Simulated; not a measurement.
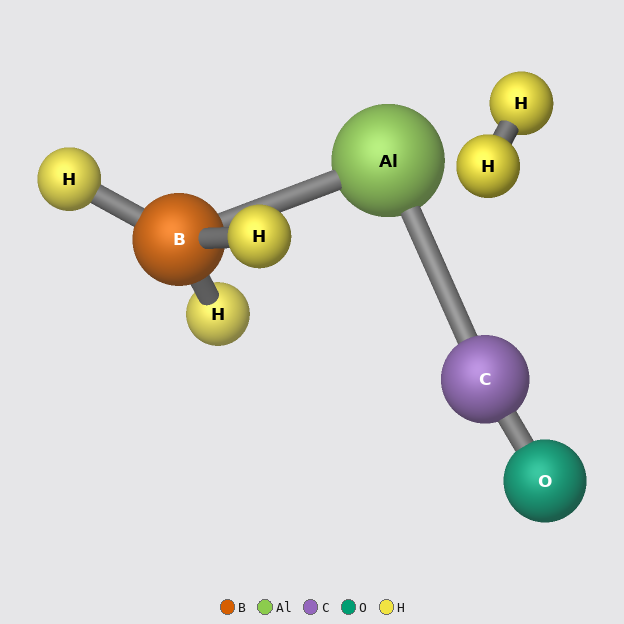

The species has charge +1 and is a spin singlet. Computed geometry: PBE0-D4/def2-TZVP optimisation. No frequency run is at hand to confirm it as a minimum. Method: RKS r2SCAN-D4/def2-TZVPP.

**Give the dispersion correction at this level.**

−3.2 kJ/mol.

Run time: the r2SCAN-D4/def2-TZVPP run behind this (9 atoms in its input) took 5.5 s of wall time on 2 threads of Intel Xeon Platinum 8259CL. The host was shared, so the time is rough. The program was a development build.
